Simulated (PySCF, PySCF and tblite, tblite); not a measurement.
# C₅H₅NO₃: telling isomers apart by computed NMR, part 2 of 3

PySCF and tblite. Atoms count from 0. The steps go on from the part before.

## 7. Shieldings, isomer B, conformer 1: PBE0/pcSseg-1

The job: settings as JSON, then the geometry in Å.

```
{"job": {"xc": "PBE0", "basis": "pcSseg-1", "kind": "nmr", "pop": false}, "charge": 0, "multiplicity": 1}
C      2.624485    -0.319714     0.478240
C      1.166852    -0.623043     0.671177
O      0.709202    -1.622785     1.149459
O      0.419177     0.408665     0.222025
C     -0.943678     0.360285     0.295410
C     -1.799552     1.401515    -0.151010
N     -3.042305     1.072785     0.046910
O     -3.057376    -0.149820     0.609528
C     -1.807738    -0.593619     0.766466
H      2.881716     0.586535     1.021596
H      3.219247    -1.152463     0.839644
H      2.823451    -0.148633    -0.577131
H     -1.532178     2.338929    -0.591894
H     -1.661982    -1.559110     1.204915
```

Standard output:

```text
coarse grid: 12856 points
cycle   1  E = -473.1033743767  dE =  1.950e+00  |g| = 9.020e-01  |ddm| = 3.609e+00
cycle   2  E = -472.7573988671  dE =  3.460e-01  |g| = 1.633e+00  |ddm| = 1.645e+00
cycle   3  E = -473.2397598790  dE = -4.824e-01  |g| = 2.780e-01  |ddm| = 1.227e+00
cycle   4  E = -473.2527640680  dE = -1.300e-02  |g| = 1.031e-01  |ddm| = 2.506e-01
cycle   5  E = -473.2545573382  dE = -1.793e-03  |g| = 2.428e-02  |ddm| = 7.562e-02
cycle   6  E = -473.2546679601  dE = -1.106e-04  |g| = 9.453e-03  |ddm| = 2.192e-02
cycle   7  E = -473.2546849376  dE = -1.698e-05  |g| = 3.875e-03  |ddm| = 8.702e-03
cycle   8  E = -473.2546878274  dE = -2.890e-06  |g| = 6.142e-04  |ddm| = 2.600e-03
final grid: 127520 points
cycle   9  E = -473.3378775258  dE = -1.370e-05  |g| = 1.594e-02  |ddm| = 2.772e-02
cycle  10  E = -473.3377954181  dE =  8.211e-05  |g| = 2.679e-02  |ddm| = 2.362e-02
cycle  11  E = -473.3379203160  dE = -1.249e-04  |g| = 3.063e-03  |ddm| = 1.587e-02
cycle  12  E = -473.3379221784  dE = -1.862e-06  |g| = 4.498e-04  |ddm| = 2.336e-03
cycle  13  E = -473.3379222148  dE = -3.649e-08  |g| = 1.499e-04  |ddm| = 4.169e-04
cycle  14  E = -473.3379222190  dE = -4.202e-09  |g| = 6.214e-05  |ddm| = 1.407e-04
cycle  15  E = -473.3379222197  dE = -6.767e-10  |g| = 1.944e-05  |ddm| = 5.148e-05
converged SCF energy = -473.3379222197

GIAO shielding tensors (ppm)
atom      isotropic    diamagn.    paramagn.     s11        s22        s33       span
  0 C      163.536     249.573     -86.036    141.735    155.089    193.785     52.050
  1 C       14.041     249.889    -235.848    -94.326     68.109     68.341    162.668
  2 O     -128.918     403.742    -532.660   -428.310   -227.692    269.248    697.558
  3 O      117.844     404.983    -287.139    -52.226    181.124    224.633    276.860
  4 C       43.776     248.939    -205.162    -15.181     46.276    100.234    115.414
  5 C       41.565     247.845    -206.280    -58.568     52.534    130.729    189.297
  6 N     -145.527     316.618    -462.145   -395.050   -137.992     96.461    491.511
  7 O      -50.723     398.027    -448.749   -193.167   -133.732    174.731    367.898
  8 C       31.437     256.414    -224.977    -38.063     10.592    121.782    159.845
  9 H       29.238      28.299       0.939     25.482     28.295     33.938      8.456
 10 H       29.623      26.983       2.639     25.283     28.167     35.418     10.136
 11 H       29.238      29.301      -0.062     25.479     28.298     33.938      8.459
 12 H       23.428      29.190      -5.762     21.846     22.025     26.412      4.566
 13 H       22.054      31.936      -9.882     18.103     20.976     27.083      8.980
```

Run time: 35 s. Hardware: 1 thread of Arm Neoverse N1, shared host.

In short: HOMO -7.57 eV, LUMO -0.69 eV; dipole 3.91 D.

## 8. Shieldings, isomer B, conformer 2: PBE0/pcSseg-1

The job: settings as JSON, then the geometry in Å.

```
{"job": {"xc": "PBE0", "basis": "pcSseg-1", "kind": "nmr", "pop": false}, "charge": 0, "multiplicity": 1}
C      2.585888    -0.124021     0.536524
C      1.279887     0.423299     0.034959
O      1.118024     1.483603    -0.497877
O      0.294424    -0.471422     0.276760
C     -1.000640    -0.218411    -0.082637
C     -1.613260     0.893235    -0.719521
N     -2.889934     0.677011    -0.853418
O     -3.164146    -0.534819    -0.333275
C     -2.042555    -1.083642     0.132370
H      3.377420     0.593083     0.344387
H      2.511475    -0.320750     1.603417
H      2.802983    -1.063355     0.033495
H     -1.162860     1.800264    -1.064061
H     -2.097385    -2.054548     0.579213
```

Standard output:

```text
coarse grid: 12856 points
cycle   1  E = -473.1006564964  dE =  1.947e+00  |g| = 9.048e-01  |ddm| = 3.617e+00
cycle   2  E = -472.7533499252  dE =  3.473e-01  |g| = 1.637e+00  |ddm| = 1.657e+00
cycle   3  E = -473.2388631568  dE = -4.855e-01  |g| = 2.741e-01  |ddm| = 1.234e+00
cycle   4  E = -473.2514319371  dE = -1.257e-02  |g| = 1.001e-01  |ddm| = 2.388e-01
cycle   5  E = -473.2530586054  dE = -1.627e-03  |g| = 2.148e-02  |ddm| = 6.889e-02
cycle   6  E = -473.2531470214  dE = -8.842e-05  |g| = 7.039e-03  |ddm| = 1.867e-02
cycle   7  E = -473.2531569387  dE = -9.917e-06  |g| = 2.478e-03  |ddm| = 6.332e-03
final grid: 127520 points
cycle   8  E = -473.3355927031  dE = -8.804e-06  |g| = 1.676e-02  |ddm| = 2.870e-02
cycle   9  E = -473.3354919779  dE =  1.007e-04  |g| = 2.897e-02  |ddm| = 2.649e-02
cycle  10  E = -473.3356415168  dE = -1.495e-04  |g| = 2.659e-03  |ddm| = 1.764e-02
cycle  11  E = -473.3356429311  dE = -1.414e-06  |g| = 3.949e-04  |ddm| = 1.961e-03
cycle  12  E = -473.3356429578  dE = -2.660e-08  |g| = 1.509e-04  |ddm| = 3.819e-04
cycle  13  E = -473.3356429616  dE = -3.869e-09  |g| = 7.654e-05  |ddm| = 1.631e-04
cycle  14  E = -473.3356429628  dE = -1.190e-09  |g| = 1.841e-05  |ddm| = 6.654e-05
cycle  15  E = -473.3356429629  dE = -6.617e-11  |g| = 4.078e-06  |ddm| = 1.397e-05
converged SCF energy = -473.3356429629

GIAO shielding tensors (ppm)
atom      isotropic    diamagn.    paramagn.     s11        s22        s33       span
  0 C      163.228     249.429     -86.201    140.618    155.378    193.689     53.071
  1 C       14.616     249.688    -235.072    -94.523     66.316     72.056    166.579
  2 O     -122.859     403.418    -526.277   -418.278   -222.531    272.232    690.510
  3 O      125.153     404.748    -279.595    -48.138    185.023    238.574    286.711
  4 C       41.554     248.608    -207.054    -20.916     46.722     98.856    119.772
  5 C       39.935     250.331    -210.396    -58.741     43.325    135.220    193.961
  6 N     -151.865     318.596    -470.462   -392.294   -136.979     73.677    465.971
  7 O      -38.809     397.250    -436.059   -190.840   -134.256    208.669    399.509
  8 C       35.043     253.635    -218.592    -38.047     24.767    118.409    156.456
  9 H       29.672      27.040       2.633     25.413     28.180     35.424     10.011
 10 H       29.277      28.650       0.628     25.565     28.342     33.925      8.360
 11 H       29.276      28.642       0.634     25.566     28.338     33.926      8.360
 12 H       22.191      30.611      -8.419     18.619     20.946     27.008      8.389
 13 H       23.091      30.591      -7.499     21.311     22.196     25.767      4.456
```

Wall time 36 s (1 thread of Arm Neoverse N1, shared host).

This run: HOMO -7.55 eV, LUMO -0.71 eV; dipole 4.33 D.

## 9. Averages, isomer B: properties at PBE0/pcSseg-1

The job: settings as JSON, then the geometry in Å.

```
{"job": {"study": "conf", "smiles": "CC(=O)Oc1cnoc1", "search": {"seed": 49, "n_embed": 90, "ff_keep": 18, "window": 2.5, "nmax": 6, "temps": [250, 298.15, 350], "t_ref": 298.15, "order": 0.001}, "level": {"nmr": {"xc": "PBE0", "basis": "pcSseg-1"}}, "kind": "conf"}, "charge": 0, "multiplicity": 1}
C      2.624485    -0.319714     0.478240
C      1.166852    -0.623043     0.671177
O      0.709202    -1.622785     1.149459
O      0.419177     0.408665     0.222025
C     -0.943678     0.360285     0.295410
C     -1.799552     1.401515    -0.151010
N     -3.042305     1.072785     0.046910
O     -3.057376    -0.149820     0.609528
C     -1.807738    -0.593619     0.766466
H      2.881716     0.586535     1.021596
H      3.219247    -1.152463     0.839644
H      2.823451    -0.148633    -0.577131
H     -1.532178     2.338929    -0.591894
H     -1.661982    -1.559110     1.204915
```

Standard output:

```text
conformer  sym    E(xTB)   E(DFT)   G(298.15 K)  weight  dipole/D
    1     Cs      0.000    0.000    0.000   0.9156    3.909
    2     Cs      1.413    1.423    1.413   0.0843    4.335

mean shielding (ppm) by class
class atoms           250 K   298.15 K      350 K
  0 C  0            163.519     163.51    163.501
  1 C  1             14.073      14.09     14.108
  2 O  2           -128.583   -128.407   -128.218
  3 O  3            118.248     118.46    118.688
  4 C  4             43.653     43.589      43.52
  5 C  5             41.475     41.427     41.377
  6 N  6           -145.878   -146.062   -146.259
  7 O  7            -50.063    -49.718    -49.347
  8 C  8             31.636     31.741     31.853
  9 H  9,10,11       29.369      29.37     29.371
 10 H  12            23.359     23.323     23.285
 11 H  13            22.112     22.142     22.174
```

The search (ETKDG, MMFF94s, GFN2-xTB) embedded 90 structures, kept 2 distinct ones after the force field and 2 after xTB; 2 were carried on (window 2.5 kcal/mol at the search's own energies). Energies: PBE0/pcSseg-1 with D3(BJ).

Conformer by conformer (298 K):

```csv
no.,group,mirror pair,ΔE xTB,ΔE DFT,ΔG,weight (%),μ (D),O2–C1–O3–C4 (°),C1–O3–C4–C5 (°),"A, B, C (GHz)"
1,Cs,no,0.00,0.00,0.00,91.6,3.91,0,180,"5.18, 1.02, 0.86"
2,Cs,no,1.41,1.42,1.41,8.4,4.33,0,0,"5.17, 1.02, 0.85"
```

Energies in kcal/mol. ΔG holds xTB vibrations and rotation, symmetry numbers and mirror pairs.

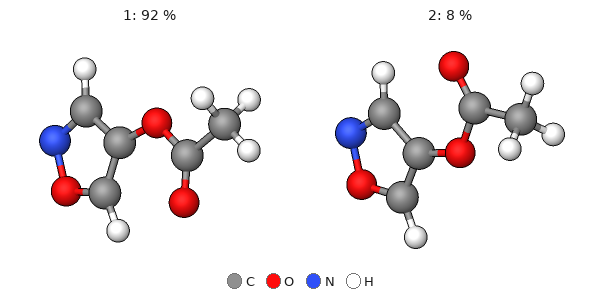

Conformers, most populated first.

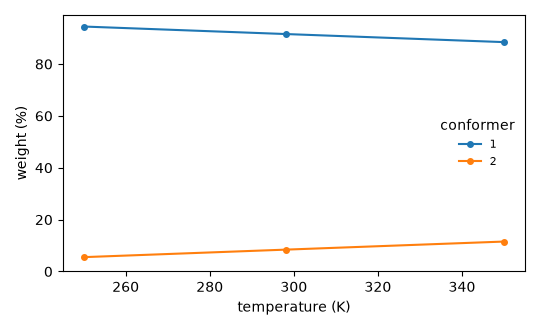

Weights against temperature.

How the weights hang on the way they are made:

```csv
scheme,1,2,mean μ (D)
DFT free energy,92,8,3.94
"DFT energy, symmetry counted",92,8,3.94
DFT energy alone,92,8,3.94
"xTB energy, symmetry counted",92,8,3.94
xTB free energy,91,9,3.95
lowest conformer only,100,0,3.91
equal weights,50,50,4.12
conformers found from three starts alone,0,100,4.33
```

Shifts against references run at the same level (¹H TMS 31.72, ¹³C TMS 186.9, ¹⁷O H2O 336.1, ¹⁵N NH3 267.7 ppm of shielding), by class of atoms, at 298 K:

```csv
atoms,environment,no. 1,no. 2,average
C1,ester carbonyl carbon,172.9,172.3,172.8
C8,aromatic CH next to the ring oxygen,155.5,151.9,155.2
C5,aromatic CH next to a ring nitrogen,145.4,147.0,145.5
C4,aromatic carbon bearing oxygen,143.1,145.4,143.3
C0,methyl carbon α to a carbonyl,23.4,23.7,23.4
H13,hydrogen on an aromatic CH next to the ring oxygen,9.66,8.63,9.57
H12,hydrogen on an aromatic CH next to a ring nitrogen,8.29,9.53,8.39
"H9, H10, H11",hydrogen on a methyl carbon α to a carbonyl,2.35,2.31,2.35
O2,ester carbonyl oxygen,465.0,458.9,464.5
O7,aromatic ring oxygen,386.8,374.9,385.8
O3,ester alkoxy oxygen,218.2,210.9,217.6
N6,pyridine-type nitrogen of an azole,413.3,419.6,413.8
```

## 10. GFN2-xTB relaxation, isomer C, conformer 1

The job: settings as JSON, then the geometry in Å.

```
{"job": {"xc": "GFN2-xTB", "basis": "xTB", "kind": "relax"}, "charge": 0, "multiplicity": 1}
C      2.753400     0.038300     0.517000
C      1.283100    -0.306500     0.590200
O      0.866300    -1.227800     1.294600
O      0.583200     0.541900    -0.206300
C     -0.754700     0.417700    -0.286800
C     -1.689900    -0.456200     0.291400
C     -2.887300    -0.039800    -0.222000
O     -2.686100     1.011000    -1.051100
N     -1.333800     1.300100    -1.105600
H      3.092400    -0.073100    -0.506300
H      3.315400    -0.637400     1.156200
H      2.895700     1.061700     0.869800
H     -1.530300    -1.266200     0.996400
H     -3.908300    -0.364100    -0.103200
```

Standard output:

```text
step      E/eV     max force
  0    -771.02233    2.690
  1    -771.13473    2.659
  2    -771.18149    0.791
  3    -771.19255    0.284
  4    -771.19704    0.208
  5    -771.19953    0.179
  6    -771.20076    0.084
  7    -771.20180    0.060
  8    -771.20217    0.045
  9    -771.20233    0.031
 10    -771.20233    0.031
 11    -771.20239    0.025
 12    -771.20249    0.038
 13    -771.20255    0.042
 14    -771.20266    0.033
 15    -771.20276    0.029
 16    -771.20280    0.017
 17    -771.20284    0.019
 18    -771.20288    0.016
 19    -771.20290    0.011
 20    -771.20291    0.009
 21    -771.20292    0.008
 22    -771.20293    0.006
 23    -771.20293    0.005
 24    -771.20293    0.006
 25    -771.20294    0.006
 26    -771.20294    0.005
 27    -771.20294    0.004
 28    -771.20294    0.006
 29    -771.20294    0.006
 30    -771.20295    0.004
```

Gain 0.181 eV; displacement 0.03 Å root mean square.

## 11. Shieldings, isomer C, conformer 1: PBE0/pcSseg-1

The job: settings as JSON, then the geometry in Å.

```
{"job": {"xc": "PBE0", "basis": "pcSseg-1", "kind": "nmr", "pop": false}, "charge": 0, "multiplicity": 1}
C      2.752427     0.028301     0.528622
C      1.296244    -0.324154     0.611151
O      0.819422    -1.205072     1.267373
O      0.587484     0.516495    -0.181084
C     -0.758186     0.431820    -0.304012
C     -1.695955    -0.455306     0.294699
C     -2.879246    -0.030576    -0.225800
O     -2.675689     1.000358    -1.048465
N     -1.361313     1.285969    -1.096024
H      3.084916    -0.052409    -0.503580
H      3.326696    -0.641134     1.161056
H      2.892857     1.058595     0.846832
H     -1.500686    -1.250567     0.979837
H     -3.889650    -0.362794    -0.096363
```

Standard output:

```text
coarse grid: 12856 points
cycle   1  E = -473.0935013461  dE =  1.969e+00  |g| = 9.360e-01  |ddm| = 3.590e+00
cycle   2  E = -472.7364595953  dE =  3.570e-01  |g| = 1.673e+00  |ddm| = 1.656e+00
cycle   3  E = -473.2425711319  dE = -5.061e-01  |g| = 2.912e-01  |ddm| = 1.238e+00
cycle   4  E = -473.2572501790  dE = -1.468e-02  |g| = 9.546e-02  |ddm| = 2.443e-01
cycle   5  E = -473.2586976302  dE = -1.447e-03  |g| = 2.307e-02  |ddm| = 6.237e-02
cycle   6  E = -473.2587980173  dE = -1.004e-04  |g| = 7.588e-03  |ddm| = 1.986e-02
cycle   7  E = -473.2588104756  dE = -1.246e-05  |g| = 2.518e-03  |ddm| = 7.595e-03
cycle   8  E = -473.2588116854  dE = -1.210e-06  |g| = 7.843e-04  |ddm| = 2.165e-03
final grid: 127520 points
cycle   9  E = -473.3414601011  dE = -1.408e-05  |g| = 1.582e-02  |ddm| = 2.931e-02
cycle  10  E = -473.3413813617  dE =  7.874e-05  |g| = 2.641e-02  |ddm| = 2.328e-02
cycle  11  E = -473.3415029611  dE = -1.216e-04  |g| = 2.704e-03  |ddm| = 1.512e-02
cycle  12  E = -473.3415043911  dE = -1.430e-06  |g| = 4.345e-04  |ddm| = 1.969e-03
cycle  13  E = -473.3415044248  dE = -3.364e-08  |g| = 1.478e-04  |ddm| = 3.927e-04
cycle  14  E = -473.3415044284  dE = -3.627e-09  |g| = 6.906e-05  |ddm| = 1.368e-04
cycle  15  E = -473.3415044293  dE = -9.253e-10  |g| = 1.827e-05  |ddm| = 6.033e-05
converged SCF energy = -473.3415044293

GIAO shielding tensors (ppm)
atom      isotropic    diamagn.    paramagn.     s11        s22        s33       span
  0 C      162.691     248.892     -86.202    139.799    154.798    193.474     53.675
  1 C       14.100     249.571    -235.472    -98.388     65.735     74.951    173.339
  2 O     -124.312     403.919    -528.231   -424.226   -226.573    277.863    702.089
  3 O      107.480     404.492    -297.011    -47.449    138.726    231.165    278.614
  4 C       13.720     244.808    -231.088    -83.657     38.274     86.542    170.199
  5 C       81.103     254.941    -173.838      3.794     80.491    159.023    155.229
  6 C       21.400     254.229    -232.829    -62.774     19.528    107.447    170.221
  7 O      -25.941     394.850    -420.791   -172.388   -107.292    201.859    374.248
  8 N     -122.610     322.142    -444.752   -345.490   -103.168     80.826    426.316
  9 H       29.134      28.358       0.775     25.446     28.175     33.780      8.333
 10 H       29.656      26.877       2.779     25.436     28.141     35.390      9.954
 11 H       29.134      28.055       1.079     25.449     28.174     33.780      8.330
 12 H       24.115      32.679      -8.564     19.632     24.634     28.080      8.448
 13 H       23.248      28.701      -5.454     21.416     23.494     24.834      3.419
```

Run time: 36 s. Hardware: 1 thread of Arm Neoverse N1, shared host.

Key values: HOMO -7.90 eV, LUMO -0.75 eV; dipole 1.71 D.

## 12. Boltzmann average, isomer C: properties at PBE0/pcSseg-1

The job: settings as JSON, then the geometry in Å.

```
{"job": {"study": "conf", "smiles": "CC(=O)Oc1ccon1", "search": {"seed": 49, "n_embed": 90, "ff_keep": 18, "window": 2.5, "nmax": 6, "temps": [250, 298.15, 350], "t_ref": 298.15, "order": 0.001}, "level": {"nmr": {"xc": "PBE0", "basis": "pcSseg-1"}}, "kind": "conf"}, "charge": 0, "multiplicity": 1}
C      2.752427     0.028301     0.528622
C      1.296244    -0.324154     0.611151
O      0.819422    -1.205072     1.267373
O      0.587484     0.516495    -0.181084
C     -0.758186     0.431820    -0.304012
C     -1.695955    -0.455306     0.294699
C     -2.879246    -0.030576    -0.225800
O     -2.675689     1.000358    -1.048465
N     -1.361313     1.285969    -1.096024
H      3.084916    -0.052409    -0.503580
H      3.326696    -0.641134     1.161056
H      2.892857     1.058595     0.846832
H     -1.500686    -1.250567     0.979837
H     -3.889650    -0.362794    -0.096363
```

Standard output:

```text
conformer  sym    E(xTB)   E(DFT)   G(298.15 K)  weight  dipole/D
    1     Cs      0.000    0.000    0.000   1.0000    1.705

mean shielding (ppm) by class
class atoms           250 K   298.15 K      350 K
  0 C  0            162.691    162.691    162.691
  1 C  1               14.1       14.1       14.1
  2 O  2           -124.312   -124.312   -124.312
  3 O  3            107.481    107.481    107.481
  4 C  4              13.72      13.72      13.72
  5 C  5             81.103     81.103     81.103
  6 C  6               21.4       21.4       21.4
  7 O  7            -25.941    -25.941    -25.941
  8 N  8            -122.61    -122.61    -122.61
  9 H  9,10,11       29.308     29.308     29.308
 10 H  12            24.115     24.115     24.115
 11 H  13            23.248     23.248     23.248
```

The search (ETKDG, MMFF94s, GFN2-xTB) embedded 90 structures, kept 1 distinct ones after the force field and 1 after xTB; 1 was carried on (window 2.5 kcal/mol at the search's own energies). Energies: PBE0/pcSseg-1 with D3(BJ).

The conformers at 298 K:

```csv
no.,group,mirror pair,ΔE xTB,ΔE DFT,ΔG,weight (%),μ (D),O2–C1–O3–C4 (°),C1–O3–C4–N8 (°),"A, B, C (GHz)"
1,Cs,no,0.00,0.00,0.00,100.0,1.71,0,-180,"5.16, 1.04, 0.87"
```

Energies in kcal/mol. ΔG holds xTB vibrations and rotation, symmetry numbers and mirror pairs.

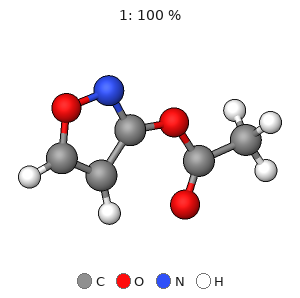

The one conformer.

Shifts against references run at the same level (¹H TMS 31.72, ¹³C TMS 186.9, ¹⁷O H2O 336.1, ¹⁵N NH3 267.7 ppm of shielding), by class of atoms, at 298 K:

```csv
atoms,environment,average
C4,aromatic carbon bearing oxygen,173.2
C1,ester carbonyl carbon,172.8
C6,aromatic CH next to the ring oxygen,165.5
C5,aromatic CH,105.8
C0,methyl carbon α to a carbonyl,24.2
H13,hydrogen on an aromatic CH next to the ring oxygen,8.47
H12,hydrogen on an aromatic CH,7.60
"H9, H10, H11",hydrogen on a methyl carbon α to a carbonyl,2.41
O2,ester carbonyl oxygen,460.4
O7,aromatic ring oxygen,362.0
O3,ester alkoxy oxygen,228.6
N8,pyridine-type nitrogen of an azole,390.3
```

Effective distances for nuclear Overhauser effects, ⟨r⁻⁶⟩^(−1/6) over all pairs of two classes (Å): H12···H13 2.77.

(Continued in part 3 of 3.)
